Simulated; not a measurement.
**C₃H₃Si (charge −1): density, localisation and related maps**

```csv
atom,x (Å),y (Å),z (Å)
C,0.6297,-1.0224,-0.5151
Si,-0.3447,-1.6095,0.8244
C,-0.1757,0.0420,-0.0666
C,-0.4495,1.3443,-0.3139
H,1.3721,-1.1138,-1.3067
H,-1.1815,1.8974,0.2704
H,0.0542,1.8960,-1.1116
```

Geometry: PBE0-D4/def2-TZVPD.

Level of theory: RKS PBE0-D4/def2-TZVPPD.

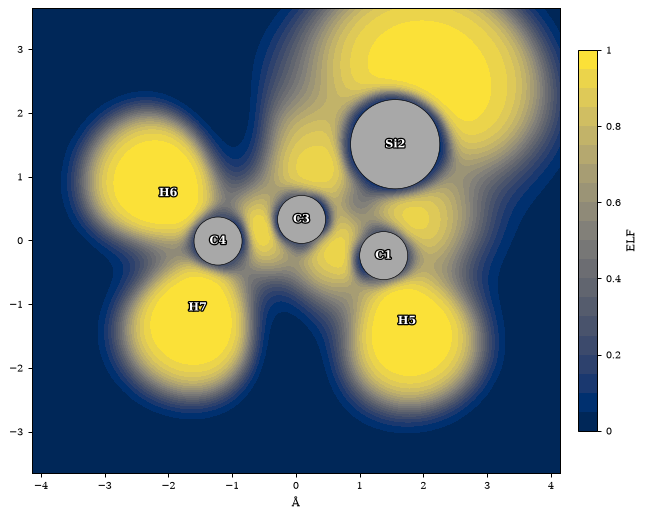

Figure 1. ELF on the molecular plane. Grey discs cover the atomic cores.

Read the bonding off the picture.

Answer. Atoms in the plane: C, Si and H. C–C (1.35 Å): the ELF peaks at about 0.95 between the atoms; a covalent bond. C–Si (1.76 Å): the ELF peaks at about 0.80 between the atoms, as expected for a covalent bond. C–H (1.09 Å): the ELF climbs to about 1 towards the hydrogen, as it does in any bond to H: a covalent bond by its length. C–C (1.41 Å): the ELF peaks at about 0.90 between the atoms, as expected for localised, covalent bonding. C–Si (1.88 Å): the ELF peaks at about 0.80 between the atoms (localised, covalent bonding). The ELF also peaks beside Si2, away from the bonds: lone-pair regions.

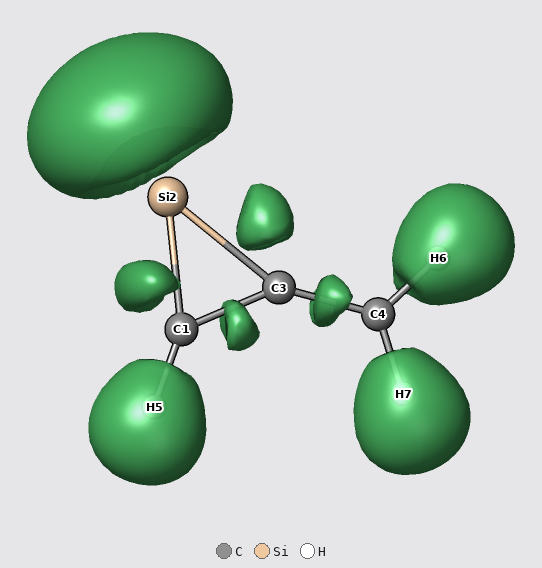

Figure 2. Isosurface of the electron localisation function at 0.85 (green), seen across its widest extent. Only the valence region is drawn (cores and ρ < 0.01 e/Å³ removed).

Where are the electrons localised?

Answer. At this value the surface marks out two regions between bonded C–C atoms (shared pairs), two regions between bonded C–Si atoms (shared pairs), three regions around hydrogen nuclei and one lobe on Si, pointing away from the bonds (lone pairs).

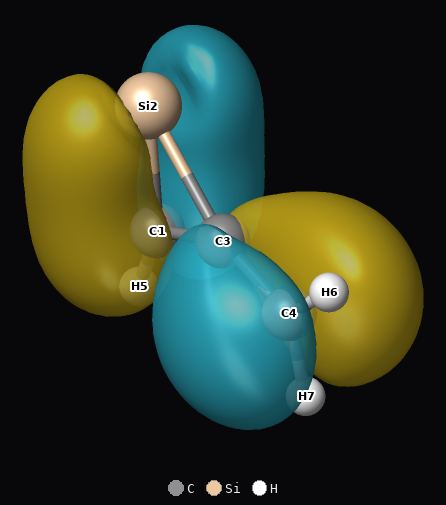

Figure 3. The HOMO at ±0.1 Å⁻³ᐟ² (yellow and cyan are the two phases), seen at an oblique angle.

What is the character of this orbital?

Answer. By Hirshfeld shares it lies mainly on C4 (about 40 %), C1 (about 20 %), Si2 (about 20 %) and C3 (about 10 %); it changes sign across the molecular plane (π type); π-bonding across C1–Si2; π-antibonding (a node) across C1–C3 and Si2–C3. Its energy is −0.07 eV.

The PBE0-D4/def2-TZVPPD run behind this (7 atoms in its input) took 1.8 s on 2 threads of Intel Xeon 6975P-C. The command was `dft run in.yaml --threads 2 --pin off --events-out ev --progress --plain --max-ram 4352MiB`. The host was shared, so the time is rough. The program was a development build.
